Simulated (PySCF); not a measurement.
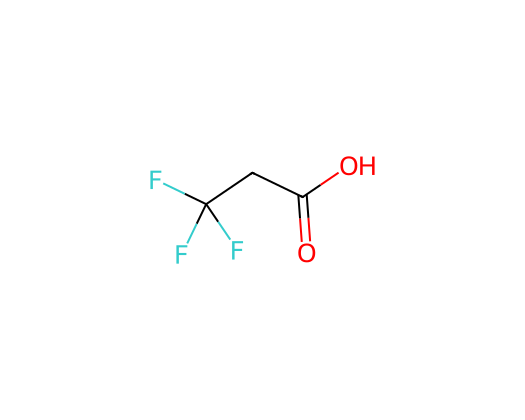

Figure made from data computed with PySCF.

2D structure.

Write the SMILES.

O=C(O)CC(F)(F)F

Give the formula, hydrogens included.

C3H3F3O2.

An optimisation with PBE0-D3(BJ)/def2-SVP gave a structure of which point group?

C1. Other conformers may differ.

Time and hardware: the PBE0-D3(BJ)/def2-SVP geometry optimisation behind this (11 atoms in its input) took 49 s of wall time on one thread (processor not recorded).
